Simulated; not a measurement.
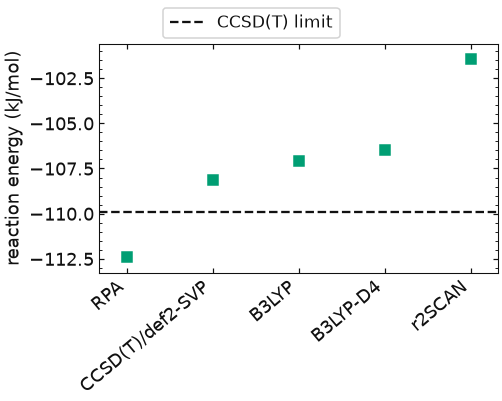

Electronic reaction energy of CH₇FOSi₂ (C[Si](O)(F)[SiH3]) + GaH₂OBr ([OH][GaH][Br]) → GaSiH₄OBr ([SiH3][O][GaH][Br]) + CH₅FOSi (C[SiH](O)F) (SMILES in brackets) at several levels (functionals in def2-TZVPP unless a basis is named), isolated molecules at PBE0-D4 triple-zeta geometries, minima by their frequencies, no zero-point or thermal terms. The line is frozen-core CCSD(T) at the basis limit (MP2 extrapolated from triple and quadruple zeta, plus CCSD(T) less MP2 in a smaller set). RPA holds a correlation term that converges slowly with the basis, so part of the distance to the limit is basis error. No dispersion term is added to B3LYP and r2SCAN. The distance of CCSD(T)/def2-SVP to the limit includes basis error.

> Which level comes closest to the line (CCSD(T) limit), and which misses most?

Closest CCSD(T)/def2-SVP (−108.2 kJ/mol), against −109.9 kJ/mol; farthest r2SCAN (−101.5 kJ/mol).

> Give the values.

| level | kJ/mol | less CCSD(T) limit |
| --- | --- | --- |
| RPA | −112.4 | −2.5 |
| CCSD(T)/def2-SVP | −108.2 | 1.7 |
| B3LYP | −107.1 | 2.8 |
| B3LYP-D4 | −106.5 | 3.4 |
| r2SCAN | −101.5 | 8.4 |
| CCSD(T) limit | −109.9 | 0.0 |

Caveats: no scalar relativity up to krypton; outer-core shells are correlated without core-valence functions, which makes the correlated values less sure; one conformer of each flexible molecule.
